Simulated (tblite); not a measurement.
# Energy and gradient calculation, with input and output: C2H6BP (charge +1)

- system: C2H6BP, charge +1, multiplicity 2
- method: GFN1-xTB, R-SCC (tblite 0.8.0)

The geometry is that of the parent species in another charge or spin state. The geometry comes from this level: GFN2-xTB.

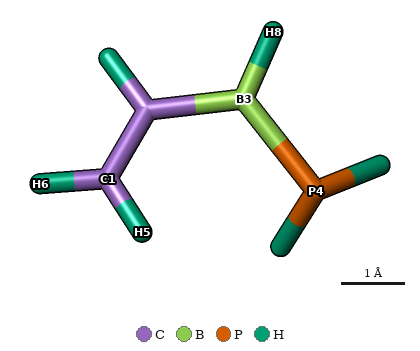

**Figure 1.** The structure (stick view, seen at a tilt; atoms are numbered from 1 in the order of the input). Bond lengths as drawn: B–C 1.54 Å, B–H 1.17 Å, B–P 1.87 Å, C–C 1.33 Å, C–H 1.08 to 1.09 Å and H–P 1.38 Å.

### The input (calc.py)
```python
"""GFN1-xTB energy and gradient"""
import json
import numpy as np
from tblite.interface import Calculator
from tblite.interface import symbols_to_numbers

geometry = """
C     -0.833430    -0.402220    -1.374120
C     -0.528600    -0.943950    -0.194720
B      0.563110    -0.405810     0.754880
P      1.213570     1.340900     0.608390
H     -0.330370     0.488450    -1.724220
H     -1.563660    -0.826660    -2.046010
H     -1.061300    -1.847820     0.087240
H      1.104130    -1.130060     1.503710
H      1.384620     1.659130     1.940690
H      0.051930     2.068050     0.444150
"""
lines = [l.split() for l in geometry.strip().splitlines()]
symbols = [l[0] for l in lines]
numbers = np.array(symbols_to_numbers(symbols))
positions = np.array([l[1:4] for l in lines], float) / 0.529177210903

tb = Calculator("GFN1-xTB", numbers, positions, charge=1, uhf=1)
tb.set("verbosity", 0)
tb.set("accuracy", 0.1)
wfn = tb.singlepoint()

print(f"Total energy: {wfn.get('energy') * 27.211386:.8f} eV")
eps = np.atleast_2d(wfn.get("orbital-energies")) * 27.211386
occ = np.atleast_2d(wfn.get("orbital-occupations"))
filled = occ.sum(axis=0) if eps.shape[0] == 1 else occ[0]
homo = np.nonzero(filled > 0.5)[0].max()
print(f"HOMO {eps[0, homo]:.4f} eV")
if homo + 1 < eps.shape[1]:
    print(f"LUMO {eps[0, homo + 1]:.4f} eV, gap {eps[0, homo + 1] - eps[0, homo]:.4f} eV")
mu = wfn.get("dipole") * 2.541746
print(f"Dipole moment: {np.linalg.norm(mu):.4f} D, components " + " ".join(f"{c:.4f}" for c in mu))
q = wfn.get("charges")
g = wfn.get("gradient")
print("atom     charge      dE/dx        dE/dy        dE/dz   (Eh/bohr)")
for i, s in enumerate(symbols):
    print(f"{s:<2}{i + 1:<3} {q[i]:9.4f} {g[i, 0]:12.7f} {g[i, 1]:12.7f} {g[i, 2]:12.7f}")
print(f"gradient norm {np.linalg.norm(g):.6f} Eh/bohr")
out = {k: np.asarray(wfn.get(k)).tolist() for k in ("energy", "gradient", "charges", "dipole", "orbital-energies", "orbital-occupations")}
out.update(symbols=symbols, positions=(positions * 0.529177210903).tolist())
json.dump(out, open("results.json", "w"))
```

Launched with:
```bash
python calc.py
```

### Output
```
Total energy: -296.99563441 eV
HOMO -17.5353 eV
LUMO -14.5579 eV, gap 2.9773 eV
Dipole moment: 2.1229 D, components 0.6882 1.5043 1.3305
atom     charge      dE/dx        dE/dy        dE/dz   (Eh/bohr)
C 1      0.0665    0.0013537   -0.0047642    0.0131198
C 2     -0.0681   -0.0135257   -0.0068180   -0.0159536
B 3      0.3098    0.0161171    0.0343436    0.0172902
P 4      0.0784    0.0046787   -0.0102298   -0.0069605
H 5      0.0740    0.0020726   -0.0044771    0.0008482
H 6      0.1067   -0.0003323    0.0029372    0.0034817
H 7      0.1163    0.0022301   -0.0013515   -0.0071939
H 8      0.0284   -0.0064893   -0.0011026   -0.0072531
H 9      0.1528   -0.0050639   -0.0039456    0.0001600
H 10     0.1352   -0.0010411   -0.0045919    0.0024612
gradient norm 0.053513 Eh/bohr
```

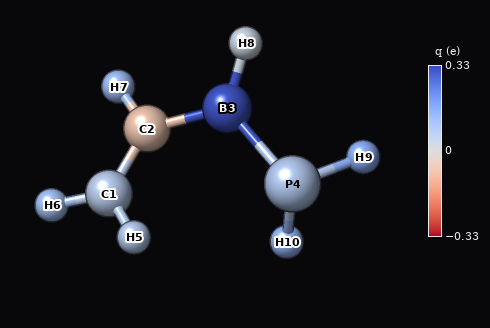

**Figure 2.** Mulliken charges, as the colour of each atom (ball-and-stick view, seen at a tilt; atoms are numbered from 1 in the order of the input). By element: C −0.07 to +0.07, B +0.31, P +0.08 and H +0.03 to +0.15 e.

### Results in brief

| quantity | value |
| --- | --- |
| outcome | converged |
| total energy | −10.914388 hartree |
| basis functions | 33 |
| largest force | 2.144 eV/Å |
| hardware | 1 thread of Intel Xeon @ 2.50GHz (Skylake/Cascade Lake), 189 GiB of memory available, shared host |
| peak memory | 0.067 GiB |

### Remarks

The record of the run, not the program, notes: no spin polarisation.

Time and hardware: the tblite run behind this (10 atoms in its input) needed 0.33 s on one thread of Intel Xeon at 2.5 GHz (Skylake/Cascade Lake). The machine was shared with other jobs.
